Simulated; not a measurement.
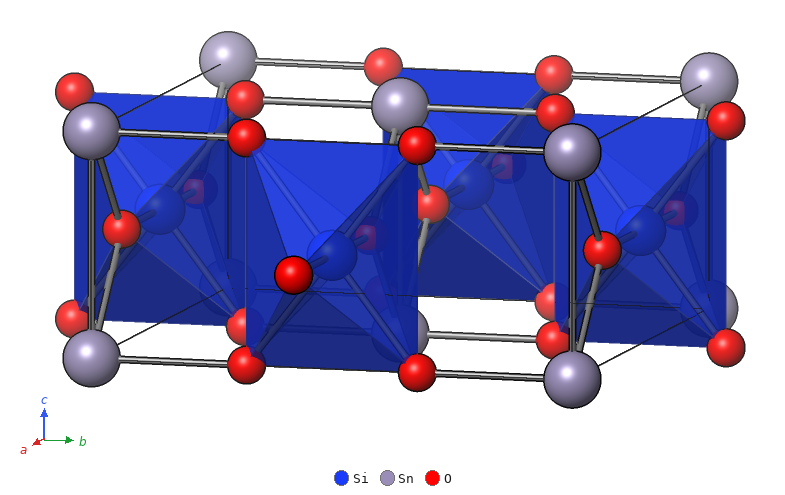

View slightly off an axis, drawn as a polyhedral model. The conventional unit cell is outlined; an atom on or near a face, edge or corner is repeated at each equivalent position. Some neighbours outside the box are added.

SiSnO₄, space group Cmmm (No. 65), a = 6.250 Å, b = 6.422 Å, c = 2.945 Å, α = 90.00°, β = 90.00°, γ = 90.00°. The model was built from a structure type filled with these elements by a generator (whether the compound takes this form wasn't checked). Earlier steps of the study may have refined or changed the cell and positions. It was the input of a calculation with the program.

This one geometry was computed with an electronic-structure code (DFT, plane waves, PAW) at five levels of theory: PBE with spin-orbit coupling, PBE0, HSE06, PBE and r2SCAN. It was relaxed beforehand with r2SCAN.

Which level gives the highest pressure at this volume, and what does that say about its equilibrium volume?

Highest: PBE with spin-orbit coupling (8.5 GPa) and PBE (8.6 GPa), which points to the largest equilibrium volume. Lowest, with the smallest volume: PBE0 (-1.8 GPa) and HSE06 (-1.7 GPa). Levels within 0.5 GPa of each other can't be told apart.

How does the band gap change with the level of theory?

PBE: a gap of 2.28 eV, direct; PBE with spin-orbit coupling: a gap of 2.29 eV, direct; r2SCAN: a gap of 3.02 eV, direct; HSE06: a gap of 4.15 eV, direct; PBE0: a gap of 4.89 eV, direct.

Collect the results in a table.

| level | cutoff (eV) | k-mesh of the run's cell | gap (eV) | pressure (GPa) |
| --- | --- | --- | --- | --- |
| PBE with spin-orbit coupling | 420 | 6×6×8 | 2.29 | 8.5 |
| PBE0 | 420 | 4×4×6 | 4.89 | -1.8 |
| HSE06 | 420 | 4×4×6 | 4.15 | -1.7 |
| PBE | 420 | 6×6×8 | 2.28 | 8.6 |
| r2SCAN | 500 | 6×6×8 | 3.02 | 0.0 |

Gaps are taken on the k-mesh, the band path or extra points of each run.

Run times: 5 timed runs behind this (inputs of 6 atoms) took 3.3 s to 1.8 min of wall time each (median 42 s), on 2 threads of AMD EPYC 7R13 (Zen 3), plus one NVIDIA H100 GPU for 3 of the runs. Of these: PBE band structure, 3.3 s on 2 threads; r2SCAN single point, 5.5 s on 2 threads; PBE0 single point, 42 s on one NVIDIA H100 GPU, with 2 threads; HSE06 single point, 1.8 min on one NVIDIA H100 GPU, with 2 threads. Each time covers all that its run computed. The hosts were shared, and the program was a development build.
